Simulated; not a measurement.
**Nudged elastic band of BSiH$_{4}$ClF$_{2}$**

The run: nudged elastic band of BSiH$_{4}$ClF$_{2}$. Method and program: RKS B3LYP-D4/6-31G*.

One setting was made poor on purpose. It belongs to a series of runs on one base structure; here: band between the two ends.

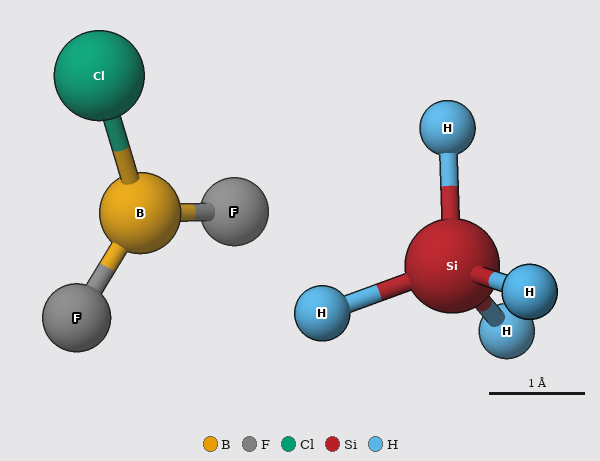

Figure 1. The structure as given in the input (ball-and-stick view, seen at a tilt). Bond lengths as drawn: B–Cl 1.75 Å, B–F 1.31 to 1.32 Å and H–Si 1.48 to 1.49 Å.

## Input file
```yaml
crystal:
  periodic: [false, false, false]
  atoms:
    - { symbol: B, position_ang: [0.073574, 0.668262, -0.239334] }
    - { symbol: F, position_ang: [-0.561216, 1.385029, 0.661527] }
    - { symbol: Cl, position_ang: [1.764314, 0.977039, -0.592503] }
    - { symbol: F, position_ang: [-0.576306, -0.277981, -0.88741] }
    - { symbol: Si, position_ang: [0.44049, -2.700311, 1.219239] }
    - { symbol: H, position_ang: [-0.910684, -3.172317, 0.824029] }
    - { symbol: H, position_ang: [1.342442, -2.707791, 0.040597] }
    - { symbol: H, position_ang: [0.993407, -3.57999, 2.281108] }
    - { symbol: H, position_ang: [0.338579, -1.31364, 1.750148] }
basis:
  gaussian: { orbitals: "6-31G*" }
hamiltonian:
  xc: b3lyp
  dispersion: d4
neb:
  order_check: false
  images: 2
  f_tol: 0.05
  max_iterations: 60
  climbing: false
  final_atoms:
    - { symbol: B, position_ang: [0.05526758, -0.66088641, -0.27595063] }
    - { symbol: F, position_ang: [0.68053476, 0.40244662, 1.98747957] }
    - { symbol: Cl, position_ang: [1.0617724, 0.07963927, -1.52745559] }
    - { symbol: F, position_ang: [-1.07253448, -0.01352832, 0.03320036] }
    - { symbol: Si, position_ang: [0.51780642, -2.4389197, 0.57879309] }
    - { symbol: H, position_ang: [0.3051739, -3.53468113, -0.40846034] }
    - { symbol: H, position_ang: [1.94219422, -2.45047968, 0.9962828] }
    - { symbol: H, position_ang: [-0.34945203, -2.69559273, 1.75989279] }
    - { symbol: H, position_ang: [-0.23616277, 0.59030208, 1.91361896] }
  initial_path:
    images:
      - { positions_ang: [[0.073574, 0.668262, -0.239334], [-0.561216, 1.385029, 0.661527], [1.764314, 0.977039, -0.592503], [-0.576306, -0.277981, -0.88741], [0.44049, -2.700311, 1.219239], [-0.910684, -3.172317, 0.824029], [1.342442, -2.707791, 0.040597], [0.993407, -3.57999, 2.281108], [0.338579, -1.31364, 1.750148]] }
      - { positions_ang: [[0.04475195, 0.22148473, -0.0932938], [-0.17821794, 0.47650305, 1.32015207], [1.68824876, 0.29350779, -0.81963354], [-0.92924542, -0.08472195, -0.75725935], [0.44904425, -2.28861136, 0.88891151], [-0.61978915, -3.07181148, 0.3409737], [1.66314952, -2.5382952, 0.26796689], [0.52171439, -2.61031504, 2.20935726], [0.26494364, -1.11944055, 1.70022626]] }
      - { positions_ang: [[0.03864981, -0.22156474, -0.10549934], [0.23569898, 0.14897559, 1.76213626], [1.45406823, -0.00562545, -1.1312844], [-1.09465492, 0.00342895, -0.45038923], [0.47481639, -2.20148092, 0.67542954], [-0.21450319, -3.19259952, -0.06985608], [1.86306693, -2.45252476, 0.58652882], [0.07409472, -2.31551595, 2.03561885], [0.07336305, -0.48479319, 1.75471658]] }
      - { positions_ang: [[0.05526758, -0.66088641, -0.27595063], [0.68053476, 0.40244662, 1.98747957], [1.0617724, 0.07963927, -1.52745559], [-1.07253448, -0.01352832, 0.03320036], [0.51780642, -2.4389197, 0.57879309], [0.3051739, -3.53468113, -0.40846034], [1.94219422, -2.45047968, 0.9962828], [-0.34945203, -2.69559273, 1.75989279], [-0.23616277, 0.59030208, 1.91361896]] }
```

Hardware: 2 threads of Intel Xeon @ 2.50GHz (Skylake/Cascade Lake), 32 GiB of memory available, shared host.

Command:
```bash
dft run input.yaml --threads 2 --pin off --max-ram 3072MiB --backend cpu --events-out ev --progress --plain --runs-dir out
```

## The program's output
```
Engine: dft, x86_64-unknown-linux-gnu
Functional definition: B3LYP
  parameter a0 = 0.2
  parameter ax = 0.72
  parameter ac = 0.81
  exchange = (1 - a0 - ax)*slater_x + ax*b88_x + a0*exact_x
  correlation = (1 - ac)*vwn_rpa_c + ac*lyp_c
929 factors; integrals over basis functions are off by at most 7.5e-4 eV
mean field evaluation 1: about -26577.4209 eV, gradient 3.5e1 eV
mean field evaluation 2: about -26575.5874 eV, gradient 5.2e1 eV
mean field evaluation 4: about -26579.3591 eV, gradient 9.3e-1 eV
mean field evaluation 8: about -26579.3793 eV, gradient 1.8e-2 eV
mean field -26579.37926576 eV, -976.7741718662 hartree, gradient 2.0e-5 eV, S^2 0.000000; 0 other end points of the search recorded, 0 dependent functions left out
the calculation of the forces begins
reference -26579.37951206 eV, -976.7741809178 hartree; 29, 29 occupied and 62, 62 virtual orbitals, 929 factors
929 factors; integrals over basis functions are off by at most 7.3e-4 eV
mean field evaluation 16: about -26573.8295 eV, gradient 5.1e1 eV
mean field -26577.43411125 eV, -976.7026887566 hartree, gradient 3.7e-5 eV, S^2 0.000000; 0 other end points of the search recorded, 0 dependent functions left out
the calculation of the forces begins
reference -26577.43434763 eV, -976.7026974435 hartree; 29, 29 occupied and 62, 62 virtual orbitals, 929 factors
NEB end point (image 0): max|allowed force component| = 1.582e-2 eV/Å (the criterion of neb.relax_end_points is 1.000e-2)
NEB end point (image 3): max|allowed force component| = 1.366e-2 eV/Å (the criterion of neb.relax_end_points is 1.000e-2)
929 factors; integrals over basis functions are off by at most 7.2e-4 eV
mean field evaluation 32: about -26576.0962 eV, gradient 5.4e0 eV
mean field -26576.18069178 eV, -976.6566264408 hartree, gradient 1.3e-5 eV, S^2 0.000000; 0 other end points of the search recorded, 0 dependent functions left out
the calculation of the forces begins
reference -26576.18092528 eV, -976.6566350214 hartree; 29, 29 occupied and 62, 62 virtual orbitals, 929 factors
929 factors; integrals over basis functions are off by at most 6.2e-4 eV
mean field -26570.32726781 eV, -976.4415170775 hartree, gradient 1.9e-5 eV, S^2 0.000000; 0 other end points of the search recorded, 0 dependent functions left out
the calculation of the forces begins
reference -26570.32749504 eV, -976.4415254278 hartree; 29, 29 occupied and 62, 62 virtual orbitals, 929 factors
NEB iter   1: max|band force component| = 4.846e1 eV/Å  barrier→ = 8.9872 eV  barrier← = 7.0815 eV  Δτ_max = 0.1942 Å  (100 SCF iters)
these checks for a lower state are left out or cut short: starts, cluster_reference, orbital_swaps, neighbouring_geometries, increment
929 factors; integrals over basis functions are off by at most 6.3e-4 eV
mean field evaluation 64: about -26577.6333 eV, gradient 8.1e-2 eV
mean field -26577.63332529 eV, -976.7100097375 hartree, gradient 8.5e-5 eV, S^2 0.000000; 0 other end points of the search recorded, 0 dependent functions left out
the calculation of the forces begins
reference -26577.63355696 eV, -976.7100182512 hartree; 29, 29 occupied and 62, 62 virtual orbitals, 929 factors
these checks for a lower state are left out or cut short: starts, cluster_reference, orbital_swaps, neighbouring_geometries, increment
929 factors; integrals over basis functions are off by at most 6.7e-4 eV
mean field -26576.64103096 eV, -976.6735435935 hartree, gradient 8.8e-6 eV, S^2 0.000000; 0 other end points of the search recorded, 0 dependent functions left out
the calculation of the forces begins
reference -26576.64125648 eV, -976.6735518812 hartree; 29, 29 occupied and 62, 62 virtual orbitals, 929 factors
NEB iter   2: max|band force component| = 2.874e0 eV/Å  barrier→ = 2.6801 eV  barrier← = 0.7744 eV  Δτ_max = 0.2000 Å  (64 SCF iters)
[... from here on the SCF iterations and repeated set-up lines of each step are left out, up to the last step ...]
NEB iter   3: max|band force component| = 1.397e0 eV/Å  barrier→ = 2.2944 eV  barrier← = 0.3887 eV  Δτ_max = 0.1994 Å  (60 SCF iters)
NEB iter   4: max|band force component| = 1.277e0 eV/Å  barrier→ = 2.1126 eV  barrier← = 0.2069 eV  Δτ_max = 0.1262 Å  (56 SCF iters)
NEB iter   5: max|band force component| = 5.239e-1 eV/Å  barrier→ = 2.0701 eV  barrier← = 0.1643 eV  Δτ_max = 0.2000 Å  (55 SCF iters)
NEB iter   6: max|band force component| = 1.818e0 eV/Å  barrier→ = 2.1488 eV  barrier← = 0.2431 eV  Δτ_max = 0.0977 Å  (55 SCF iters)
NEB iter   7: max|band force component| = 5.384e-1 eV/Å  barrier→ = 2.0461 eV  barrier← = 0.1404 eV  Δτ_max = 0.1037 Å  (53 SCF iters)
NEB iter   8: max|band force component| = 3.032e-1 eV/Å  barrier→ = 2.0290 eV  barrier← = 0.1233 eV  Δτ_max = 0.1029 Å  (53 SCF iters)
NEB iter   9: max|band force component| = 2.224e-1 eV/Å  barrier→ = 2.0219 eV  barrier← = 0.1161 eV  Δτ_max = 0.1292 Å  (52 SCF iters)
NEB iter  10: max|band force component| = 5.490e-1 eV/Å  barrier→ = 2.0218 eV  barrier← = 0.1161 eV  Δτ_max = 0.0553 Å  (56 SCF iters)
NEB iter  11: max|band force component| = 2.412e-1 eV/Å  barrier→ = 2.0172 eV  barrier← = 0.1115 eV  Δτ_max = 0.0339 Å  (54 SCF iters)
NEB iter  12: max|band force component| = 1.812e-1 eV/Å  barrier→ = 2.0172 eV  barrier← = 0.1115 eV  Δτ_max = 0.0175 Å  (52 SCF iters)
NEB iter  13: max|band force component| = 8.057e-2 eV/Å  barrier→ = 2.0169 eV  barrier← = 0.1112 eV  Δτ_max = 0.0044 Å  (51 SCF iters)
NEB iter  14: max|band force component| = 6.971e-2 eV/Å  barrier→ = 2.0168 eV  barrier← = 0.1111 eV  Δτ_max = 0.0058 Å  (44 SCF iters)
NEB iter  15: max|band force component| = 5.360e-2 eV/Å  barrier→ = 2.0168 eV  barrier← = 0.1110 eV  Δτ_max = 0.0023 Å  (45 SCF iters)
these checks for a lower state are left out or cut short: starts, cluster_reference, orbital_swaps, neighbouring_geometries, increment
929 factors; integrals over basis functions are off by at most 7.1e-4 eV
mean field -26578.64903288 eV, -976.7473363031 hartree, gradient 7.3e-5 eV, S^2 0.000000; 0 other end points of the search recorded, 0 dependent functions left out
the calculation of the forces begins
reference -26578.64926752 eV, -976.7473449258 hartree; 29, 29 occupied and 62, 62 virtual orbitals, 929 factors
these checks for a lower state are left out or cut short: starts, cluster_reference, orbital_swaps, neighbouring_geometries, increment
929 factors; integrals over basis functions are off by at most 7.6e-4 eV
mean field -26577.32064934 eV, -976.6985191082 hartree, gradient 1.3e-5 eV, S^2 0.000000; 0 other end points of the search recorded, 0 dependent functions left out
the calculation of the forces begins
reference -26577.32088040 eV, -976.6985275998 hartree; 29, 29 occupied and 62, 62 virtual orbitals, 929 factors
929 factors; integrals over basis functions are off by at most 7.1e-4 eV
mean field evaluation 256: about -26578.6059 eV, gradient 3.0e0 eV
mean field -26578.64903288 eV, -976.7473363031 hartree, gradient 7.3e-5 eV, S^2 0.000000; 1 other end points of the search recorded, 0 dependent functions left out
the calculation of the forces begins
reference -26578.64926752 eV, -976.7473449258 hartree; 29, 29 occupied and 62, 62 virtual orbitals, 929 factors
929 factors; integrals over basis functions are off by at most 7.6e-4 eV
mean field -26577.32064934 eV, -976.6985191082 hartree, gradient 1.3e-5 eV, S^2 0.000000; 1 other end points of the search recorded, 0 dependent functions left out
the calculation of the forces begins
reference -26577.32088040 eV, -976.6985275998 hartree; 29, 29 occupied and 62, 62 virtual orbitals, 929 factors
NEB iter  16: max|band force component| = 4.195e-2 eV/Å  barrier→ = 2.0167 eV  barrier← = 0.1110 eV  Δτ_max = 0.0000 Å  (92 SCF iters)
```

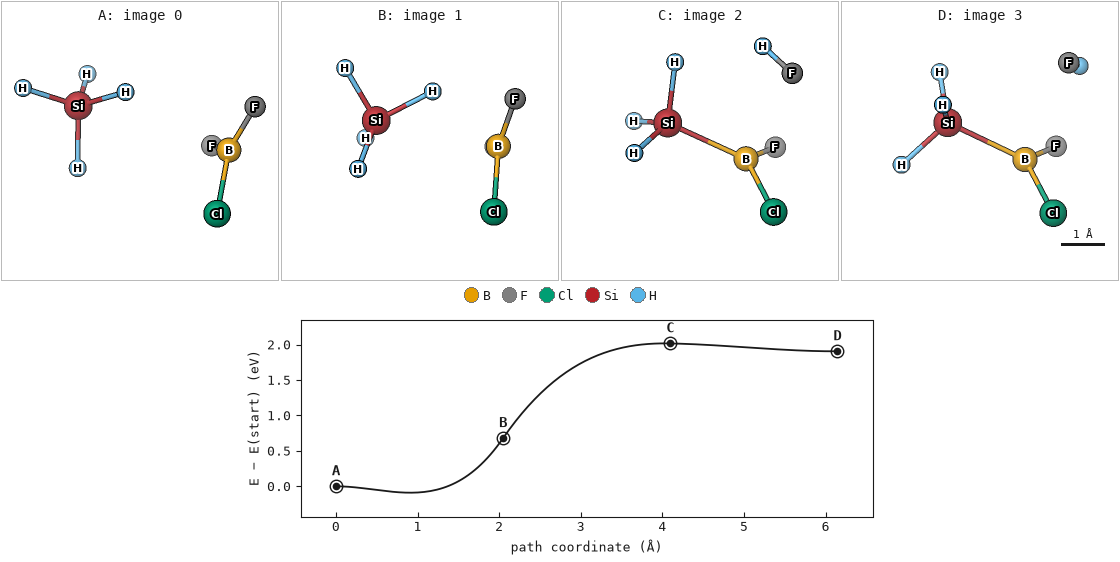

Figure 2. Images of the last band (counted from 0; ball-and-stick, seen at a tilt) above the energy along the path; the line is a cubic interpolation that uses the forces. The highest image is number 2, 2.017 eV above the start and 0.111 eV above the end; the end lies 1.906 eV above the start. The path is 6.14 Å long. The band converged in 16 iterations.

```
Total energy: -26577.62307892 eV, -976.7096331903 hartree
Atom 0 at     0.180561    -0.557457    -0.398787 Å, force    -0.000243    -0.006635     0.002776 eV/Å
Atom 1 at     0.092590     0.550832     1.893429 Å, force     0.011376    -0.007691     0.006320 eV/Å
Atom 2 at     1.512537     0.414666    -1.047894 Å, force    -0.006356    -0.003428    -0.007985 eV/Å
Atom 3 at    -1.051616    -0.146268    -0.637819 Å, force    -0.001321     0.006446     0.012416 eV/Å
Atom 4 at     0.509123    -2.353710     0.500301 Å, force     0.000772     0.001264    -0.005325 eV/Å
Atom 5 at    -0.434148    -3.389556    -0.001901 Å, force     0.010173    -0.004552    -0.010406 eV/Å
Atom 6 at     1.906451    -2.825576     0.332603 Å, force     0.001067     0.005111     0.010686 eV/Å
Atom 7 at     0.251813    -2.223984     1.970502 Å, force    -0.013836    -0.006887    -0.000175 eV/Å
Atom 8 at    -0.062712    -0.190647     2.446968 Å, force    -0.001632     0.016372    -0.008307 eV/Å
Dipole moment:    -0.103410    -0.346796     0.337585 e Å
this run last wrote the band of iteration 16 to [file]
```

## The last band as extended XYZ (Å, eV, eV/Å)
```
9
Properties=species:S:1:pos:R:3:forces:R:3 image=0 energy=-26579.63960
B     0.0736    0.6683   -0.2393   -0.0047   0.0155   0.0158
F    -0.5612    1.3850    0.6615    0.0015  -0.0045  -0.0053
Cl    1.7643    0.9770   -0.5925    0.0069   0.0007  -0.0030
F    -0.5763   -0.2780   -0.8874   -0.0048  -0.0114  -0.0081
Si    0.4405   -2.7003    1.2192   -0.0056  -0.0033  -0.0028
H    -0.9107   -3.1723    0.8240    0.0102   0.0050   0.0035
H     1.3424   -2.7078    0.0406   -0.0031  -0.0001   0.0046
H     0.9934   -3.5800    2.2811   -0.0032   0.0022  -0.0036
H     0.3386   -1.3136    1.7501    0.0028  -0.0041  -0.0011
9
Properties=species:S:1:pos:R:3:forces:R:3 image=1 energy=-26578.96036
B     0.0550    0.2848   -0.0086   -0.1804   0.9900   0.4772
F     0.0222    0.8870    1.1887   -0.0831   0.3997  -0.8449
Cl    1.5145    0.3636   -0.9948    0.0180  -0.0622   0.0702
F    -1.0643   -0.1535   -0.5531    0.0194  -0.0181   0.0662
Si    0.4814   -2.4160    1.0065   -0.0294  -0.0506   0.6025
H    -0.4958   -3.0677    0.0883   -0.0578   0.3765   0.1054
H     1.8379   -2.6254    0.4305   -0.0765   0.2378   0.1446
H     0.3626   -2.9766    2.3440    0.1155  -0.8860   0.4417
H     0.1911   -1.0179    1.5558    0.2743  -0.9871  -1.0630
9
Properties=species:S:1:pos:R:3:forces:R:3 image=2 energy=-26577.62285
B     0.1806   -0.5575   -0.3988   -0.0002  -0.0066   0.0028
F     0.0926    0.5508    1.8934    0.0114  -0.0077   0.0063
Cl    1.5125    0.4147   -1.0479   -0.0064  -0.0034  -0.0080
F    -1.0516   -0.1463   -0.6378   -0.0013   0.0064   0.0124
Si    0.5091   -2.3537    0.5003    0.0008   0.0013  -0.0053
H    -0.4341   -3.3896   -0.0019    0.0102  -0.0046  -0.0104
H     1.9065   -2.8256    0.3326    0.0011   0.0051   0.0107
H     0.2518   -2.2240    1.9705   -0.0138  -0.0069  -0.0002
H    -0.0627   -0.1906    2.4470   -0.0016   0.0164  -0.0083
9
Properties=species:S:1:pos:R:3:forces:R:3 image=3 energy=-26577.73388
B     0.0553   -0.6609   -0.2760    0.0063  -0.0014   0.0095
F     0.6805    0.4024    1.9875   -0.0137  -0.0035  -0.0074
Cl    1.0618    0.0796   -1.5275   -0.0068  -0.0035   0.0045
F    -1.0725   -0.0135    0.0332    0.0058   0.0053   0.0016
Si    0.5178   -2.4389    0.5788    0.0001   0.0094  -0.0136
H     0.3052   -3.5347   -0.4085    0.0005  -0.0083   0.0002
H     1.9422   -2.4505    0.9963    0.0027  -0.0007   0.0018
H    -0.3495   -2.6956    1.7599   -0.0012   0.0035   0.0028
H    -0.2362    0.5903    1.9136    0.0062  -0.0008   0.0006
```

## Key numbers

| quantity | value |
| --- | --- |
| outcome | converged |
| highest image above the start | 2.017 eV |
| highest image above the end | 0.111 eV |
| wall time | 1.8 min (CPU time 3.5 min) |
| peak memory | 0.21 GiB |

## Notes

A deliberately poor setting: few images. Whether the highest image is a saddle point, and of what order, was not checked.
